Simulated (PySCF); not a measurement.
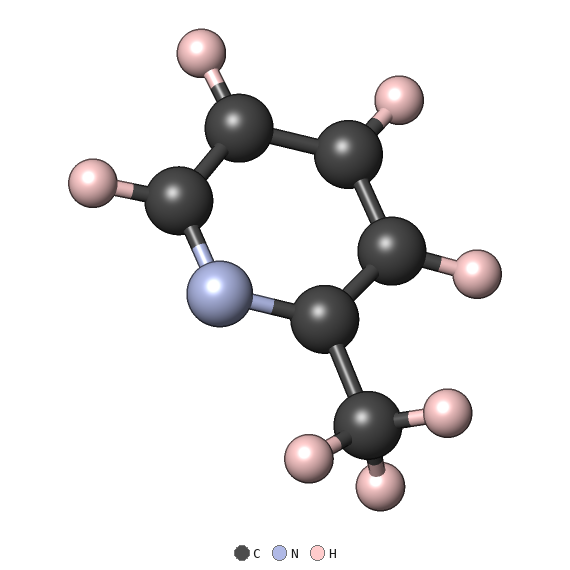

Figure made from data computed with PySCF.

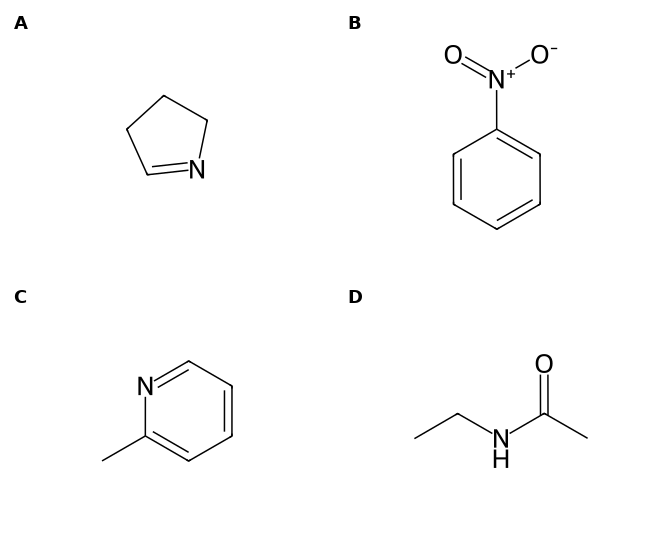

The first picture shows one of the molecules drawn in the second. Which?

Answer. C, `Cc1ccccn1`.

Run times: 4 timed runs behind this (inputs of 12 to 15 atoms) took 39 s to 3.4 min of wall time each, on one thread of Arm Neoverse V1 or Intel Xeon Platinum 8488C. The hosts were shared with other jobs, which can slow a run.
